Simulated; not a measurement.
# BeBrF: what a guessed cell relaxes into, part 3 of 4

Aim: relax a trial structure of BeBrF and see where it ends.

DFT PBE, scalar-relativistic, plane waves, PAW.

## 4. Coarse relaxation, continued

The end of the coarse run is made exact in the group found at a tolerance of 0.06 Å and reduced to its primitive cell.

The input, input.yaml:

```yaml
crystal:
  lattice:
    - [3.6487427836, 0.0, 0.0]
    - [0.0, 3.6487427836, 0.0]
    - [0.0, 0.0, 7.6227894951]
  atoms:
    - { symbol: Be, position: [0.0, 0.0, 0.0] }
    - { symbol: Be, position: [0.5, 0.5, 0.0] }
    - { symbol: Br, position: [0.5, 0.0, 0.2680209099] }
    - { symbol: Br, position: [0.0, 0.5, 0.7319790901] }
    - { symbol: F, position: [0.5, 0.0, 0.9226669417] }
    - { symbol: F, position: [0.0, 0.5, 0.0773330583] }
basis:
  ecutwfc: 420
kpoints:
  mp_grid: { grid: [6, 6, 2] }
hamiltonian:
  xc: pbe
scf:
  occupations: { method: gaussian, width: 0.1 }
  lower_state_search: "off"
output:
  forces: true
  stress: true
  eigenvalues: true
relax:
  adjacent_minimum: "off"
  f_tol: 0.04
  max_steps: 70
  cell: { stress_tol: 0.4 }
```

Command:

```sh
> dft run input.yaml --threads 1 --pin off --max-ram 2048MiB --backend cpu --events-out ev --progress --plain --runs-dir out
```

What it wrote (excerpt; [...] marks lines left out):

```text
Warning: RAYON_NUM_THREADS=1 ignored (pool sized by the plan → 1); use --threads N
[...]
Pseudopotentials: kind: paw
Pseudopotential: Be, paw, valence charge 2, recommended cutoff 420 eV (normal), Be.paw
Pseudopotential: Br, paw, valence charge 7, recommended cutoff 420 eV (normal), Br.paw
Pseudopotential: F, paw, valence charge 7, recommended cutoff 420 eV (normal), F.paw
Functional definition: PBE
[...]
Crystal: 6 atoms, lattice volume = 101.485 Å³
[...]
  cell:  # Å, volume = 101.4847 Å³
    - [3.6487427836, 0.0, 0.0]
    - [0.0, 3.6487427836, 0.0]
    - [0.0, 0.0, 7.6227894951]
  atoms:
    - { symbol: Be, position: [0.0, 0.0, 0.0] }
    - { symbol: Be, position: [0.5000000000000001, 0.5000000000000001, 0.0] }
    - { symbol: Br, position: [0.5000000000000001, 0.0, 0.2680209099] }
    - { symbol: Br, position: [0.0, 0.5000000000000001, 0.7319790901000001] }
    - { symbol: F, position: [0.5000000000000001, 0.0, 0.9226669417000001] }
    - { symbol: F, position: [0.0, 0.5000000000000001, 0.07733305830000001] }
```

It took 6.9 s on 1 thread of Arm Neoverse V1, shared host; peak memory 0.34 GiB.

Step by step:

| step | E - E(step 1) (eV/cell) | largest force component (eV/Å) | pressure (GPa) | volume (Å³) |
| --- | --- | --- | --- | --- |
| 1 | 0.0000 | 0.0079 | -0.03 | 101.48 |
| 2 | 0.0000 | 0.0083 | -0.03 | 101.48 |

Step 1 is the start. Step 2 repeats the geometry before it on a plane-wave basis chosen anew for that cell, so its energy need not be comparable with the rows above.

|  | before | after | change |
| --- | --- | --- | --- |
| a (Å) | 3.649 | 3.649 | 0.0 % |
| b (Å) | 3.649 | 3.649 | 0.0 % |
| c (Å) | 7.623 | 7.623 | 0.0 % |
| volume (Å³/atom) | 16.91 | 16.91 | 0.0 % |
| shortest distance (Å) | 1.917 | 1.917 | 0.0 % |
| space group (0.01 Å) | P4/nmm | P4/nmm | same |

Forces and stress were held to the start's 16 operations: a distortion of lower symmetry was not tested.

## 5. Final relaxation

The end of the coarse run is made exact in the group found at a tolerance of 0.06 Å and reduced to its primitive cell.

input.yaml, as its differences from that of step 4:

```diff
@@ -15,3 +15,3 @@
 kpoints:
-  mp_grid: { grid: [6, 6, 2] }
+  mp_grid: { grid: [6, 6, 4] }
 hamiltonian:
@@ -19,4 +19,3 @@
 scf:
-  occupations: { method: gaussian, width: 0.1 }
-  lower_state_search: "off"
+  occupations: { method: gaussian, width: 0.02 }
 output:
@@ -27,4 +26,4 @@
   adjacent_minimum: "off"
-  f_tol: 0.04
-  max_steps: 70
-  cell: { stress_tol: 0.4 }
+  f_tol: 0.01
+  max_steps: 80
+  cell: { stress_tol: 0.05 }
```

Command:

```sh
> dft run input.yaml --threads 1 --pin off --max-ram 2048MiB --backend cpu --events-out ev --progress --plain --runs-dir out
```

What it wrote:

```text
Warning: RAYON_NUM_THREADS=1 ignored (pool sized by the plan → 1); use --threads N
[... 10 set-up lines as earlier in the session ...]
Crystal: 6 atoms, lattice volume = 101.485 Å³
Basis set: ecut = 420 eV, 1961 PW (Γ), exchange–correlation on 50×50×108 points (8 copies of the dense FFT grid, shifted against one another)
Bands: 22, of which v1, the nominal top of the filled ones, is band 16 counted from 1 (15 counted from 0)
[... 1 set-up line as earlier in the session ...]
Space group: P4/nmm (ITA 129), of the structure as read, at distance tolerance 4.7e-5 Å
k-points: 30 of 144
[... 10 set-up lines as earlier in the session ...]
SCF iter   1: F=—  HF=-7370.127939 eV  |F-HF|=—  |Δ(HF+E_count)|=         —  Δρ=3.42e-3  dr2=8.77e-3  ethr=1.77e-3  ⟨swp⟩=9.8  Hψ=4420  notcnv=0
preconditioner: auto → none  [insulator: Δε(μ)=2.964 eV  Ē_g=11.409 eV  σ=0.020 eV  W_gap=1.00  n_scr=16 (ndim 8)  ℏωp=19.5 eV  f_vac=0.119  D(μ)=0.00/eV (n_scr^D=0)  ε∞_Penn≈3.9]
SCF iter   2: F=—  HF=-7370.128363 eV  |F-HF|=—  |Δ(HF+E_count)|=   4.24e-4  Δρ=1.63e-3  dr2=2.12e-3  ethr=2.74e-5  ⟨swp⟩=3.0  Hψ=1576  notcnv=0  defer=58
SCF iter   3: F=—  HF=-7370.128769 eV  |F-HF|=—  |Δ(HF+E_count)|=   4.06e-4  Δρ=1.25e-3  dr2=1.47e-3  ethr=6.64e-6  ⟨swp⟩=2.1  Hψ=1112  notcnv=0  defer=58
SCF iter   4: F=—  HF=-7370.128879 eV  |F-HF|=—  |Δ(HF+E_count)|=   1.09e-4  Δρ=3.11e-4  dr2=4.85e-4  ethr=4.60e-6  ⟨swp⟩=2.7  Hψ=1140  notcnv=0  defer=58
SCF iter   5: F=—  HF=-7370.128784 eV  |F-HF|=—  |Δ(HF+E_count)|=   9.48e-5  Δρ=1.40e-4  dr2=1.89e-5  ethr=1.52e-6  ⟨swp⟩=2.1  Hψ=782  notcnv=0  defer=58
SCF iter   6: F=—  HF=-7370.128749 eV  |F-HF|=—  |Δ(HF+E_count)|=   3.45e-5  Δρ=5.35e-5  dr2=3.96e-6  ethr=5.90e-8  ⟨swp⟩=2.2  Hψ=985  notcnv=0  defer=58
SCF iter   7: F=—  HF=-7370.128750 eV  |F-HF|=—  |Δ(HF+E_count)|=   7.77e-7  Δρ=1.26e-5  dr2=3.67e-7  ethr=1.24e-8  ⟨swp⟩=2.5  Hψ=985  notcnv=0  defer=58
SCF iter   8: F=-7370.128750 eV  HF=-7370.128750 eV  |F-HF|=4.45e-8  |Δ(HF+E_count)|=   3.00e-8  Δρ=3.55e-6  dr2=5.28e-8  ethr=3.13e-10  ⟨swp⟩=10.1  Hψ=3296  notcnv=0
SCF 1 converged in 8 iterations: F = -7370.128750 eV  dr2 = 5.28e-8
relax step   1: F+E_penalty+E_count = -7370.12875007 eV  Δ(F+E_penalty+E_count) = +0.000e0 eV  max|allowed force component| = 8.511e-3 eV/Å  Δτ_max = 0.0000 Å  P = -0.030 GPa  Ω = 101.485 Å³  (8 SCF iters, dr2 threshold 1.00e-7 eV, accepted)
Crystal: 6 atoms, lattice volume = 102.020 Å³
Basis set: ecut = 420 eV, 1977 PW (Γ), exchange–correlation on 50×50×108 points (8 copies of the dense FFT grid, shifted against one another)
[... 2 set-up lines as earlier in the session ...]
iter 1 solved again at ethr=6.15e-6 eV; its pass at ethr=3.10e-3 eV (dr2=1.97e-3 eV) is discarded
SCF iter   1: F=—  HF=-7370.129056 eV  |F-HF|=—  |Δ(HF+E_count)|=         —  Δρ=7.91e-4  dr2=1.74e-3  ethr=6.15e-6  ⟨swp⟩=3.4  Hψ=4274  notcnv=0
preconditioner: auto → none  [insulator: Δε(μ)=2.979 eV  Ē_g=11.423 eV  σ=0.020 eV  W_gap=1.00  n_scr=16 (ndim 8)  ℏωp=19.5 eV  f_vac=0.129  D(μ)=0.00/eV (n_scr^D=0)  ε∞_Penn≈3.9]
SCF iter   2: F=—  HF=-7370.129219 eV  |F-HF|=—  |Δ(HF+E_count)|=   1.63e-4  Δρ=7.99e-4  dr2=2.41e-3  ethr=5.42e-6  ⟨swp⟩=2.5  Hψ=1261  notcnv=0
SCF iter   3: F=—  HF=-7370.128723 eV  |F-HF|=—  |Δ(HF+E_count)|=   4.96e-4  Δρ=2.46e-4  dr2=4.20e-5  ethr=5.42e-6  ⟨swp⟩=2.0  Hψ=785  notcnv=0
SCF iter   4: F=—  HF=-7370.128697 eV  |F-HF|=—  |Δ(HF+E_count)|=   2.59e-5  Δρ=7.08e-5  dr2=3.25e-6  ethr=1.31e-7  ⟨swp⟩=2.1  Hψ=1057  notcnv=0
SCF iter   5: F=—  HF=-7370.128697 eV  |F-HF|=—  |Δ(HF+E_count)|=   1.54e-7  Δρ=2.30e-5  dr2=1.90e-7  ethr=1.02e-8  ⟨swp⟩=2.4  Hψ=1121  notcnv=0
SCF iter   6: F=-7370.128697 eV  HF=-7370.128697 eV  |F-HF|=3.17e-8  |Δ(HF+E_count)|=   4.17e-8  Δρ=7.42e-6  dr2=3.75e-8  ethr=4.78e-10  ⟨swp⟩=6.3  Hψ=3165  notcnv=0
SCF 2 converged in 6 iterations: F = -7370.128697 eV  dr2 = 3.75e-8
relax step   2: F+E_penalty+E_count = -7370.12869724 eV  Δ(F+E_penalty+E_count) = +5.283e-5 eV  max|allowed force component| = 2.698e-2 eV/Å  Δτ_max = 0.0113 Å  P = -0.037 GPa  Ω = 102.020 Å³  energy of the carried Pulay correction = -9.737e-4 eV  (6 SCF iters, dr2 threshold 1.53e-7 eV, accepted)
Crystal: 6 atoms, lattice volume = 103.460 Å³
Basis set: ecut = 420 eV, 2027 PW (Γ), exchange–correlation on 50×50×108 points (8 copies of the dense FFT grid, shifted against one another)
iter 1 solved again at ethr=4.42e-5 eV; its pass at ethr=3.10e-3 eV (dr2=1.42e-2 eV) is discarded
SCF iter   1: F=—  HF=-7370.129226 eV  |F-HF|=—  |Δ(HF+E_count)|=         —  Δρ=2.45e-3  dr2=1.38e-2  ethr=4.42e-5  ⟨swp⟩=2.3  Hψ=4420  notcnv=0
preconditioner: auto → none  [insulator: Δε(μ)=2.992 eV  Ē_g=11.437 eV  σ=0.020 eV  W_gap=1.00  n_scr=16 (ndim 8)  ℏωp=19.3 eV  f_vac=0.144  D(μ)=0.00/eV (n_scr^D=0)  ε∞_Penn≈3.9]
SCF iter   2: F=—  HF=-7370.130630 eV  |F-HF|=—  |Δ(HF+E_count)|=   1.40e-3  Δρ=2.36e-3  dr2=1.93e-2  ethr=4.33e-5  ⟨swp⟩=3.7  Hψ=1470  notcnv=0
SCF iter   3: F=—  HF=-7370.126633 eV  |F-HF|=—  |Δ(HF+E_count)|=   4.00e-3  Δρ=7.81e-4  dr2=3.83e-4  ethr=4.33e-5  ⟨swp⟩=2.0  Hψ=970  notcnv=0  defer=18
SCF iter   4: F=—  HF=-7370.126643 eV  |F-HF|=—  |Δ(HF+E_count)|=   1.06e-5  Δρ=1.66e-4  dr2=3.18e-5  ethr=1.20e-6  ⟨swp⟩=2.2  Hψ=1161  notcnv=0  defer=18
SCF iter   5: F=—  HF=-7370.126667 eV  |F-HF|=—  |Δ(HF+E_count)|=   2.43e-5  Δρ=8.34e-5  dr2=3.22e-6  ethr=9.94e-8  ⟨swp⟩=2.2  Hψ=1015  notcnv=0  defer=18
SCF iter   6: F=—  HF=-7370.126668 eV  |F-HF|=—  |Δ(HF+E_count)|=   3.06e-7  Δρ=4.46e-5  dr2=1.32e-6  ethr=1.01e-8  ⟨swp⟩=2.4  Hψ=1180  notcnv=0  defer=18
SCF iter   7: F=—  HF=-7370.126667 eV  |F-HF|=—  |Δ(HF+E_count)|=   3.65e-7  Δρ=7.39e-6  dr2=4.62e-8  ethr=4.11e-9  ⟨swp⟩=2.5  Hψ=1102  notcnv=0  defer=18
SCF iter   8: F=-7370.126667 eV  HF=-7370.126667 eV  |F-HF|=1.30e-9  |Δ(HF+E_count)|=   1.08e-8  Δρ=1.80e-6  dr2=2.12e-9  ethr=1.42e-10  ⟨swp⟩=8.5  Hψ=2948  notcnv=0
SCF 3 converged in 8 iterations: F = -7370.126667 eV  dr2 = 2.12e-9
relax step   3: F+E_penalty+E_count = -7370.12666734 eV  Δ(F+E_penalty+E_count) = +2.030e-3 eV  max|allowed force component| = 3.906e-2 eV/Å  Δτ_max = 0.0330 Å  P = +0.068 GPa  Ω = 103.460 Å³  energy of the carried Pulay correction = -3.495e-3 eV  (8 SCF iters, dr2 threshold 4.55e-8 eV, accepted)
[... from here on, the SCF cycles and remarks between the steps are left out ...]
relax step   4: F+E_penalty+E_count = -7370.12749248 eV  Δ(F+E_penalty+E_count) = -8.251e-4 eV  max|allowed force component| = 7.186e-3 eV/Å  Δτ_max = 0.0111 Å  P = -0.031 GPa  Ω = 103.116 Å³  energy of the carried Pulay correction = -2.922e-3 eV  (7 SCF iters, dr2 threshold 1.55e-7 eV, accepted)
relax step   5: F+E_penalty+E_count = -7370.12758234 eV  Δ(F+E_penalty+E_count) = -8.986e-5 eV  max|allowed force component| = 2.924e-3 eV/Å  Δτ_max = 0.0004 Å  P = +0.001 GPa  Ω = 103.066 Å³  energy of the carried Pulay correction = -2.839e-3 eV  (5 SCF iters, dr2 threshold 9.32e-9 eV, accepted)
relax step   6: F+E_penalty+E_count = -7370.13106111 eV  Δ(F+E_penalty+E_count) = -3.479e-3 eV  max|allowed force component| = 2.640e-3 eV/Å  Δτ_max = 0.0000 Å  P = +0.065 GPa  Ω = 103.066 Å³  stress off target by 1.46e-1 GPa  SCF on the basis re-selected at this cell (its energy is not comparable with the rows above)  (7 SCF iters)
relax step   7: F+E_penalty+E_count = -7370.13010669 eV  Δ(F+E_penalty+E_count) = +9.544e-4 eV  max|allowed force component| = 2.411e-3 eV/Å  Δτ_max = 0.0157 Å  P = +0.036 GPa  Ω = 103.886 Å³  energy of the carried Pulay correction = -1.458e-3 eV  (7 SCF iters, dr2 threshold 5.34e-8 eV, accepted)
relax step   8: F+E_penalty+E_count = -7370.12896026 eV  Δ(F+E_penalty+E_count) = +1.146e-3 eV  max|allowed force component| = 1.688e-3 eV/Å  Δτ_max = 0.0125 Å  P = +0.001 GPa  Ω = 104.575 Å³  energy of the carried Pulay correction = -2.725e-3 eV  (9 SCF iters, accepted)
relax step   9: F+E_penalty+E_count = -7370.13203645 eV  Δ(F+E_penalty+E_count) = -3.076e-3 eV  max|allowed force component| = 1.874e-3 eV/Å  Δτ_max = 0.0000 Å  P = +0.026 GPa  Ω = 104.575 Å³  stress off target by 8.68e-2 GPa  SCF on the basis re-selected at this cell (its energy is not comparable with the rows above)  (7 SCF iters)
relax step  10: F+E_penalty+E_count = -7370.13091309 eV  Δ(F+E_penalty+E_count) = +1.123e-3 eV  max|allowed force component| = 2.166e-3 eV/Å  Δτ_max = 0.0146 Å  P = +0.022 GPa  Ω = 105.336 Å³  energy of the carried Pulay correction = -1.340e-3 eV  (7 SCF iters, dr2 threshold 1.88e-8 eV, accepted)
relax step  11: F+E_penalty+E_count = -7370.13053522 eV  Δ(F+E_penalty+E_count) = +3.779e-4 eV  max|allowed force component| = 6.481e-4 eV/Å  Δτ_max = 0.0034 Å  P = -0.002 GPa  Ω = 105.555 Å³  energy of the carried Pulay correction = -1.728e-3 eV  (8 SCF iters, accepted)
iter 1 solved again at ethr=2.56e-5 eV; its pass at ethr=3.10e-3 eV (dr2=8.18e-3 eV) is discarded
SCF iter   1: F=—  HF=-7370.132242 eV  |F-HF|=—  |Δ(HF+E_count)|=         —  Δρ=9.29e-5  dr2=1.31e-6  ethr=2.56e-5  ⟨swp⟩=2.7  Hψ=5809  notcnv=0
eigensolver tolerance schedule: the retry pair's looser diagonalisation over-reported the residual by 6242.88 of it (diagonalisation noise at an unbounded share of the residual, at the tolerance the schedule requests for it); recorded, not acted on — ethr = c·dr2/N_el stays at c = 1.0e-1
preconditioner: auto → none  [insulator: Δε(μ)=3.025 eV  Ē_g=11.437 eV  σ=0.020 eV  W_gap=1.00  n_scr=16 (ndim 8)  ℏωp=19.1 eV  f_vac=0.160  D(μ)=0.00/eV (n_scr^D=0)  ε∞_Penn≈3.8]
SCF iter   2: F=—  HF=-7370.132479 eV  |F-HF|=—  |Δ(HF+E_count)|=   2.37e-4  Δρ=4.32e-5  dr2=5.48e-7  ethr=4.10e-9  ⟨swp⟩=4.2  Hψ=1890  notcnv=0
SCF iter   3: F=—  HF=-7370.132487 eV  |F-HF|=—  |Δ(HF+E_count)|=   7.79e-6  Δρ=2.40e-5  dr2=1.46e-7  ethr=1.71e-9  ⟨swp⟩=2.1  Hψ=1008  notcnv=0
SCF iter   4: F=—  HF=-7370.132490 eV  |F-HF|=—  |Δ(HF+E_count)|=   2.48e-6  Δρ=7.19e-6  dr2=1.36e-7  ethr=4.56e-10  ⟨swp⟩=2.0  Hψ=1141  notcnv=0
SCF iter   5: F=—  HF=-7370.132490 eV  |F-HF|=—  |Δ(HF+E_count)|=   1.57e-8  Δρ=1.47e-6  dr2=1.69e-9  ethr=4.24e-10  ⟨swp⟩=2.0  Hψ=778  notcnv=0
SCF iter   6: F=—  HF=-7370.132490 eV  |F-HF|=—  |Δ(HF+E_count)|=   2.55e-9  Δρ=9.13e-7  dr2=3.67e-10  ethr=5.27e-12  ⟨swp⟩=2.1  Hψ=1078  notcnv=0
SCF iter   7: F=-7370.132490 eV  HF=-7370.132490 eV  |F-HF|=1.06e-10  |Δ(HF+E_count)|=   2.64e-9  Δρ=2.05e-7  dr2=1.12e-11  ethr=1.00e-12  ⟨swp⟩=4.9  Hψ=3129  notcnv=0
SCF 12 converged in 7 iterations: F = -7370.132490 eV  dr2 = 1.12e-11
relax step  12: F+E_penalty+E_count = -7370.13248961 eV  Δ(F+E_penalty+E_count) = -1.954e-3 eV  max|allowed force component| = 4.948e-4 eV/Å  Δτ_max = 0.0000 Å  P = +0.010 GPa  Ω = 105.555 Å³  stress off target by 4.37e-2 GPa  SCF on the basis re-selected at this cell (its energy is not comparable with the rows above)  (7 SCF iters)
basis re-selected at this cell: Δ(F+E_penalty+E_count) = -1.954e-3 eV, ΔP = +0.011 GPa vs the last step (what re-selecting the basis moved, of the pressure what is left beyond the Pulay correction that the steps carried, after the strain that the cell walked since its last selection, with what the two solves' SCF thresholds leave and, on support functions, any second-order correction that the steps lacked; it is no measure of the basis error at this ecutwfc). This SCF's stress stands 4.37e-2 GPa from its target on what of the cell is left free (relax.cell.stress_tol is 5.00e-2 GPa) and its largest allowed force component is 4.95e-4 eV/Å (relax.f_tol is 1.00e-2 eV/Å): within both
SCF converged after 7 iterations
Free energy (F): -7370.132490 eV
Harris-Foulkes:  -7370.132490 eV  (|F-HF|=1.06e-10)
Internal energy: -7370.132490 eV  (E = F + TS)
E sigma→0 (E₀):  -7370.132490 eV
Fermi energy:    4.271350 eV
--- Per-component energies (eV) ---
  E_band       = -170.002487
  E_kinetic    = 715.465110
  E_local      = -2763.044720  (includes V_loc(G=0)·N_el)
  E_nonlocal   = 294.090761
  E_hartree    = 1095.403928
  E_xc         = -725.397941
  E_vxc        = -450.065199  (∫ρ·V_xc dr)
  E_paw        = -5012.403830  (= ΣΔE_a)
  E_vpaw       = -157.260361  (= ΣTr[D̂ρ^β])
  E_aug_tail   = 0.004100  (compensation charges beyond the density's cutoff)
  E_ewald      = -974.249898
  E_smearing   = -0.000000  (= −TS)
  E_closure    = 0.000000  (closes the sum)
  Σ components = -7370.132490   (vs F -7370.132490, Δ=0.00e0)
--- Forces (eV/Å), atoms counted from 1 ---
  atom   1  Be    -0.00000000     0.00000000     0.00000000
  atom   2  Be     0.00000000     0.00000000    -0.00000000
  atom   3  Br    -0.00000000     0.00000000     0.00027764
  atom   4  Br     0.00000000     0.00000000    -0.00027764
  atom   5  F      0.00000000     0.00000000    -0.00049477
  atom   6  F     -0.00000000     0.00000000     0.00049477
  max |Σ_I F_I| component: 3.25e-18 eV/Å
--- Stress (GPa, compression-positive) ---
       -0.007063       0.000000       0.000000
        0.000000      -0.007063       0.000000
        0.000000       0.000000       0.043745
  P = ⅓ Tr σ = 0.0099 GPa (0.099 kbar)
--- Band table (eV; the first three rows and the last of 30) ---
  k-point 0: bands = ["-22.9143", "-22.2666", "-10.9027", "-10.7315", "-5.9055", "-5.9055", "-3.9622", "-3.9622", "-3.9141", "-3.5751", "0.2782", "1.4594", "2.5256", "2.5256", "2.7068", "2.7068", "5.7837", "6.8751", "7.8578", "8.9282", "9.8544", "9.8544"]
  k-point 1: bands = ["-22.9143", "-22.2666", "-10.9215", "-10.7112", "-5.9054", "-5.9054", "-3.9623", "-3.9623", "-3.9075", "-3.5916", "0.3957", "1.2826", "2.4994", "2.4994", "2.7346", "2.7346", "6.0622", "6.8794", "7.8486", "8.5235", "9.8749", "9.8749"]
  k-point 2: bands = ["-22.9143", "-22.2666", "-10.9373", "-10.6939", "-5.9055", "-5.9055", "-3.9623", "-3.9623", "-3.9004", "-3.6086", "0.5807", "1.0429", "2.4782", "2.4782", "2.7572", "2.7572", "6.4193", "6.8838", "7.8393", "8.0736", "9.8955", "9.8955"]
  k-point 29: bands = ["-22.5811", "-22.5811", "-10.2698", "-10.2698", "-6.3717", "-6.3717", "-4.0870", "-4.0870", "-3.7453", "-3.7453", "0.6912", "0.6912", "1.1848", "1.1848", "1.6634", "1.6634", "7.8364", "7.8364", "8.7825", "8.7825", "8.7958", "8.7958"]
--- Relaxed structure (9 steps of the walk, 9 accepted, 3 SCFs on fresh bases) ---
  F+E_penalty+E_count = -7370.13248961 eV   max|allowed force component| = 4.948e-4 eV/Å   (the final SCF, on the basis selected at the relaxed cell)
  cell:  # Å, volume = 105.5555 Å³
    - [3.642794749692431, -9.415938437926662e-36, 0.0]
    - [-9.415938437926662e-36, 3.642794749692431, 0.0]
    - [0.0, 0.0, 7.954471961167051]
  atoms:
    - { symbol: Be, position: [2.9510241998775438e-36, -7.85006801350249e-37, -4.741056071325932e-20] }
    - { symbol: Be, position: [0.49999999999999994, 0.49999999999999994, -4.741056071325953e-20] }
    - { symbol: Br, position: [0.49999999999999994, 1.7407606360995272e-36, 0.2576232540902368] }
    - { symbol: Br, position: [-1.9555367787398133e-35, 0.49999999999999994, 0.7423767459097631] }
    - { symbol: F, position: [0.49999999999999994, 1.289730736554924e-36, 0.9264551932208388] }
    - { symbol: F, position: [1.5393006143029375e-35, 0.49999999999999994, 0.07354480677916117] }
```

Run time: 62 s. Hardware: 1 thread of Arm Neoverse V1, shared host; peak memory 0.37 GiB.

Step by step:

```csv
step,E - E(step 1) (eV/cell),largest force component (eV/Å),pressure (GPa),volume (Å³)
1,0.0000,0.0085,-0.03,101.48
2,0.0001,0.0270,-0.04,102.02
3,0.0021,0.0391,0.07,103.46
4,0.0013,0.0072,-0.03,103.12
5,0.0012,0.0029,0.00,103.07
6,-0.0023,0.0026,0.07,103.07
7,-0.0014,0.0024,0.04,103.89
8,-0.0002,0.0017,0.00,104.57
9,-0.0033,0.0019,0.03,104.57
10,-0.0022,0.0022,0.02,105.34
11,-0.0018,0.0006,0.00,105.56
12,-0.0037,0.0005,0.01,105.56
```

Step 1 is the start. Steps 6, 9, 12 each repeat the geometry before them on a plane-wave basis chosen anew, so the energy can jump there without any move. The walk judges its steps with a correction for the finite basis (Pulay term) that this column leaves out, so accepted steps can climb here and lower ones be refused.

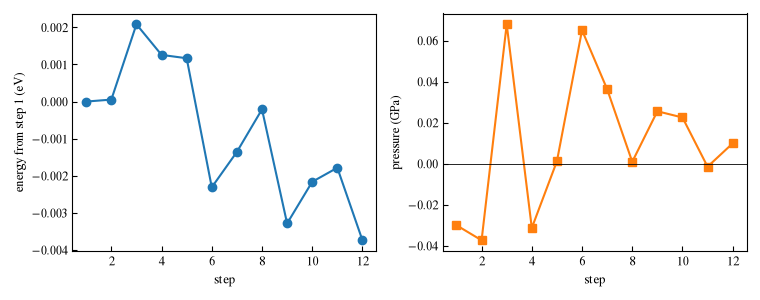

Energy and pressure along the relaxation.

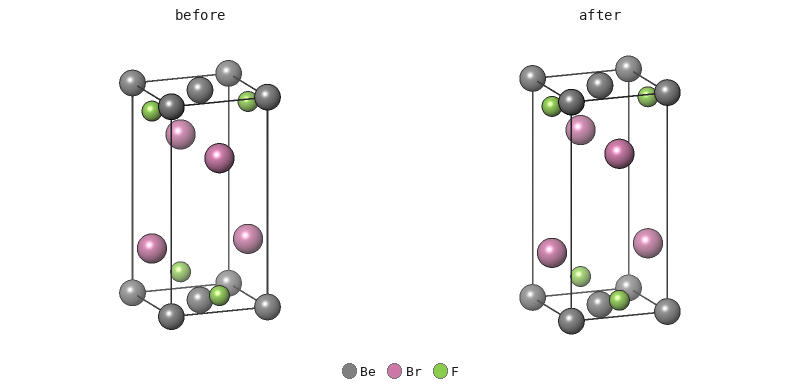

The structure before (left) and after (right) the relaxation, drawn at the same scale.

|  | before | after | change |
| --- | --- | --- | --- |
| a (Å) | 3.649 | 3.643 | -0.2 % |
| b (Å) | 3.649 | 3.643 | -0.2 % |
| c (Å) | 7.623 | 7.954 | +4.4 % |
| volume (Å³/atom) | 16.91 | 17.59 | +4.0 % |
| shortest distance (Å) | 1.917 | 1.913 | -0.2 % |
| space group (0.01 Å) | P4/nmm | P4/nmm | same |

The run keeps the 16 symmetry operations of the start, so it could not have lowered the symmetry.

(Part 3 of 4 ends here.)
